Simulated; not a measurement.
# Bond angles in amorphous carbon

Amorphous carbon at 3.07 g/cm³. 111 atoms were held at 6000 K as a melt, then quenched to 300 K at 100 K/ps, with Tersoff's potential (1989), then annealed at 1500 K for 20 ps. After that cell and atoms were relaxed with RPBE, which took the density from 3.18 to 3.07 g/cm³.

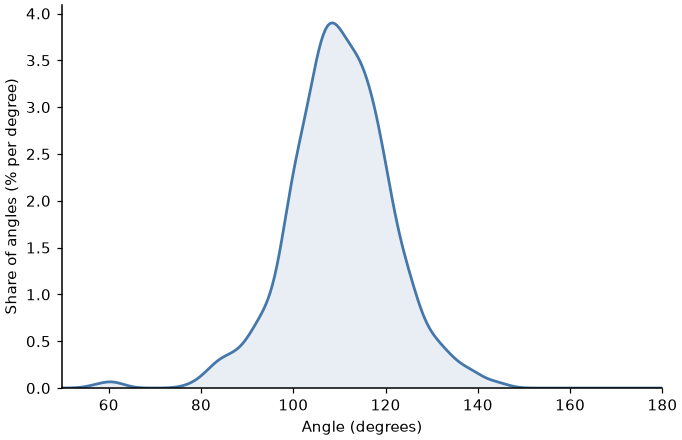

The C–C–C angles average 110.1° with a standard deviation of 11.2°; 82 % of the atoms have four neighbours and 18 % three. The curve is smoothed by 2.5°.

Values given without a source come from calculations.

The run (cell relaxation, RPBE, C, 111 atoms, k-mesh 2×2×2, cutoff 420 eV) took 38 min on 4 threads of Arm Neoverse V1, shared host.
